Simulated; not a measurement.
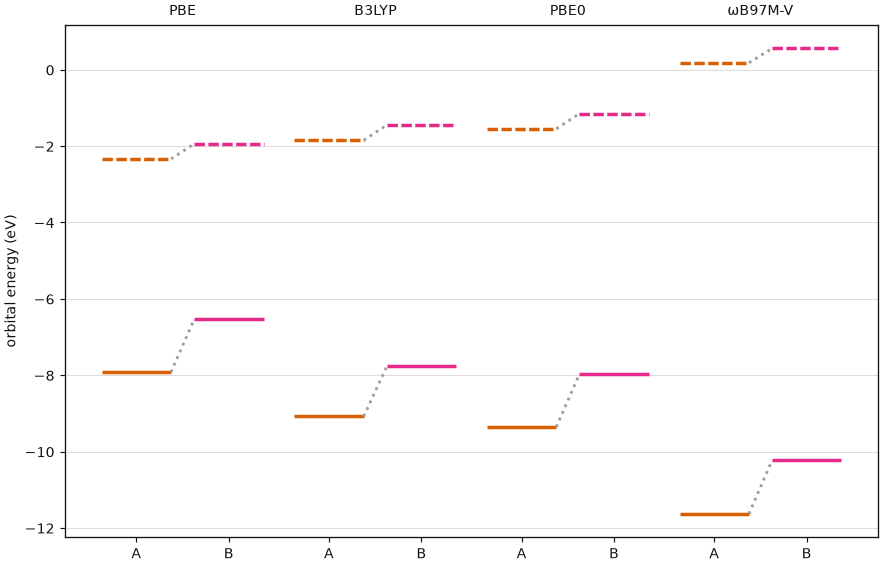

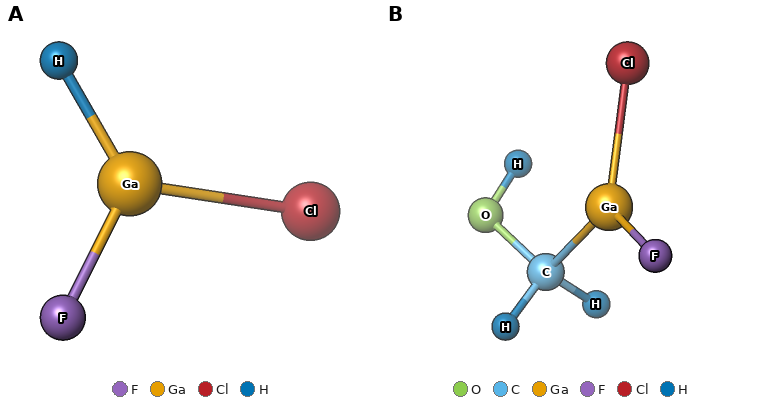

One change: A, GaHClF (SMILES [F][GaH][Cl]), becomes B, CH₃ClFGaO (SMILES O[CH2][Ga]([F])[Cl]). H on Ga is replaced by CH₃O (bound through C). HOMO (solid) and LUMO (dashed) computed in def2-TZVPP at PBE0-D4/def2-TZVP geometries, both minima by their frequencies, gas phase. Empty levels above zero depend strongly on the basis.

> What does the change do to HOMO and LUMO?

PBE: the HOMO rises by 1.38 eV, the LUMO rises by 0.39 eV, and the separation goes from 5.59 to 4.59 eV. B3LYP: the HOMO rises by 1.31 eV, the LUMO rises by 0.40 eV, and the separation goes from 7.23 to 6.32 eV. PBE0: the HOMO rises by 1.39 eV, the LUMO rises by 0.40 eV, and the separation goes from 7.81 to 6.82 eV. ωB97M-V: the HOMO rises by 1.40 eV, the LUMO rises by 0.38 eV, and the separation goes from 11.81 to 10.79 eV.

> Do the functionals agree on the effect?

They agree on the direction for both levels; the HOMO shift lies between 1.31 and 1.40 eV and the LUMO shift between 0.38 and 0.40 eV, while the separations themselves differ by up to 6.2 eV between functionals.

Caveats: one conformer of each flexible molecule.
